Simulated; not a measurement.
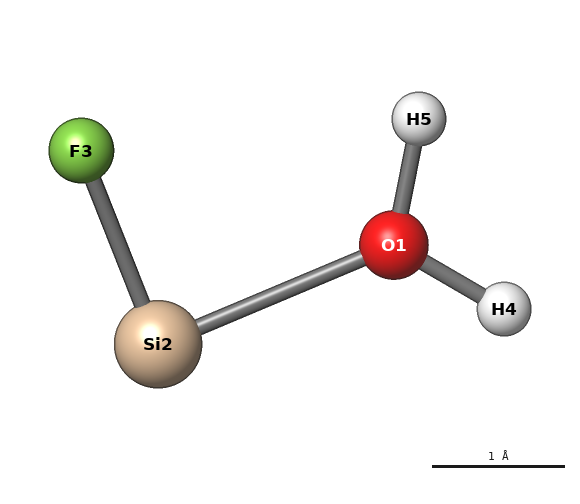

The atoms are numbered. State: charge +1, singlet. Computed geometry: PBE-D4/def2-SVP optimisation. No frequency run is at hand to confirm it as a minimum.

**Describe the coordination of atom 2.**

Si2 has 2 neighbours (O1 at 1.95, F3 at 1.62 Å); the arrangement is bent.

**Describe the coordination of atom 1.**

O1 has 3 neighbours (Si2 at 1.95, H4 at 0.99, H5 at 0.99 Å); the arrangement is trigonal planar.

Time and hardware: the run behind this (5 atoms in its input) needed 42 s of wall time on 2 threads of Arm Neoverse V2. The host was shared, so the time is rough. The program was a development build.
